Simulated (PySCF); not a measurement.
C₆H₉OS (doublet)

The calculation's input:

```
{"job": {"kind": "epr", "basis": "pcH-1"}, "charge": 0, "multiplicity": 2}
C      1.808323     0.117132    -1.889070
C      1.576982    -0.377072    -0.716791
C      0.631902    -0.404266     0.377654
C     -0.038791    -1.758521     0.637525
S     -1.649902    -0.938279     1.090101
O     -2.713940    -1.453935     0.234657
C     -0.692462     0.383242     0.168180
C     -0.759654     1.777782     0.735400
H      1.152199     0.824457    -2.401880
H      2.696861    -0.137534    -2.448574
H      1.115916    -0.044679     1.291953
H     -0.182471    -2.338667    -0.270090
H      0.394461    -2.372623     1.421198
H     -1.015193     0.343954    -0.872136
H     -1.762776     2.184053     0.621480
H     -0.506648     1.773253     1.794179
H     -0.061805     2.433734     0.216302
```

Run with:

```sh
OMP_NUM_THREADS=1 python probes_run.py task.json out
```

Geometry: GFN2-xTB.

These are results of UKS B3LYP, pcH-1 on C H O S, non-relativistic, mean-field spin-orbit, GIAO in PySCF, not measurements.

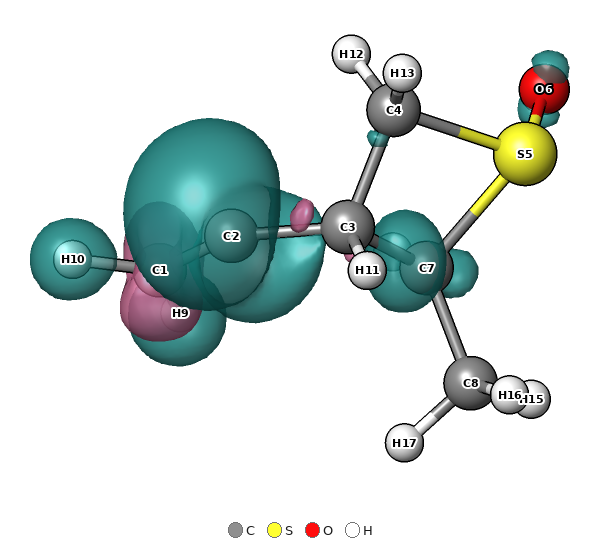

Figure 1. Isosurfaces of the spin density at +0.02 (teal) and −0.02 e/Å³ (pink), seen at a tilt.

Question: Describe the spin distribution.

Answer: The unpaired spin (1 electron) lies mostly on C2 (about 0.7), in electrons by Hirshfeld's partition.

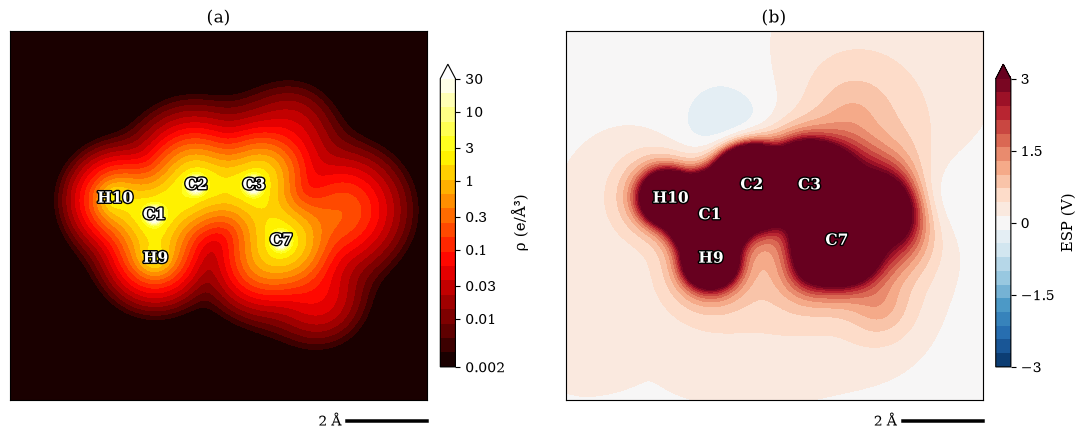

Figure 2. (a) total electron density; (b) electrostatic potential on the plane of atoms C1, C2 and C3.

Question: Read the bonding off the picture.

Answer:
- The section cuts through C and H sites.
- C–C (1.29 Å): ρ at the midpoint is about 2.4 e/Å³.
- C–H (1.08 Å): ρ at the midpoint is about 2 e/Å³.
- C–C (1.45 Å): ρ is about 1.9 e/Å³ halfway.
- In this plane, outside the dense part of the molecule, the potential is most negative (−0.3 V) near C2.

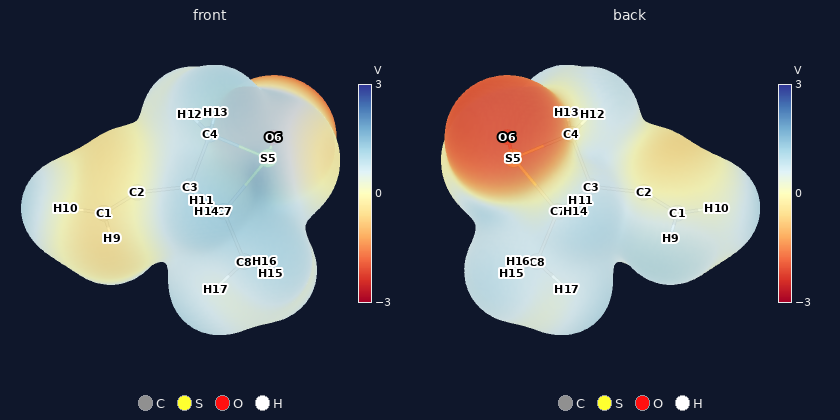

Figure 3. The molecular electrostatic potential painted on the density surface at 0.002 e/bohr³, seen from the front and from behind; the colour scale runs from red (negative) to blue (positive).

Question: Where is the surface potential most negative and most positive?

Answer: The most negative region (about −2.1 V) lies over O6, the most positive (about +1.4 V) over C3, S5 and H11. O6 is a likely acceptor of a hydrogen bond.

The PySCF run behind this (17 atoms in its input) took 1.7 min (wall time) on one thread of Arm Neoverse V2, with a peak memory of 0.97 GiB. The host was shared with other jobs, which can slow a run.
